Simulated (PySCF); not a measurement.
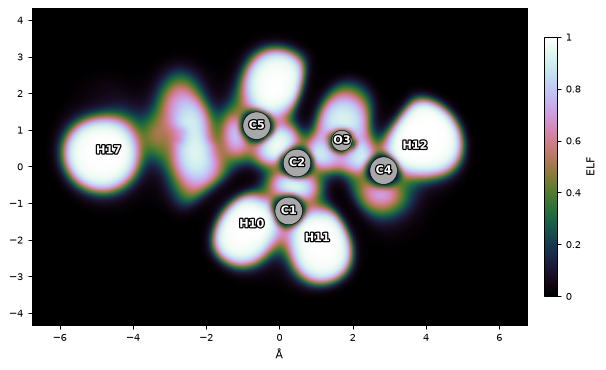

*C8H12O. Electron localisation function on the plane of atoms H10, C1 and H11. Grey discs cover the atomic cores.*

Geometry: GFN2-xTB.

Computed with PBE0/pcSseg-1, SCF density, gas phase, non-relativistic in PySCF.

```xyz
21

C    -1.4029    0.5795    1.0760
C    -1.2048   -0.1252   -0.0317
O    -2.1428   -0.4237   -0.9794
C    -3.4478    0.0612   -0.7870
C     0.1294   -0.6981   -0.4093
C     1.0757   -1.0617    0.7078
C     2.0177   -0.1968    0.3363
C     3.3712    0.1740    0.8130
C     1.2251    0.3306   -0.8341
H    -0.5838    0.7455    1.7503
H    -2.3489    1.0062    1.3531
H    -4.0320   -0.3001   -1.6317
H    -3.8793   -0.3197    0.1441
H    -3.4680    1.1557   -0.7712
H    -0.0288   -1.4852   -1.1490
H     0.9803   -1.7781    1.5024
H     3.6530   -0.4291    1.6729
H     3.3983    1.2270    1.0943
H     4.1037    0.0255    0.0194
H     0.9155    1.3706   -0.7498
H     1.6604    0.1589   -1.8175
```

What do the fields say about this system?

Answer. Atoms in the plane: C, O and H.
C–C (1.33 Å): the ELF peaks at about 0.90 between the atoms: a short, multiple covalent bond.
C–O (1.37 Å): the ELF peaks at about 0.90 between the atoms: a polar covalent bond.
C–H (1.07 Å): the ELF climbs to about 1 towards the hydrogen, as it does in any bond to H; a covalent bond by its length.
C–C (1.50 Å): the ELF peaks at about 0.95 between the atoms: a shared electron pair.
The ELF also peaks beside O3, away from the bonds: lone-pair regions.

Timing: the PBE0/pcSseg-1 NMR shielding run behind this (21 atoms in its input) needed 46 s of wall time on one thread of Arm Neoverse V1, with a peak memory of 1 GiB. The host was shared, so the time is rough.
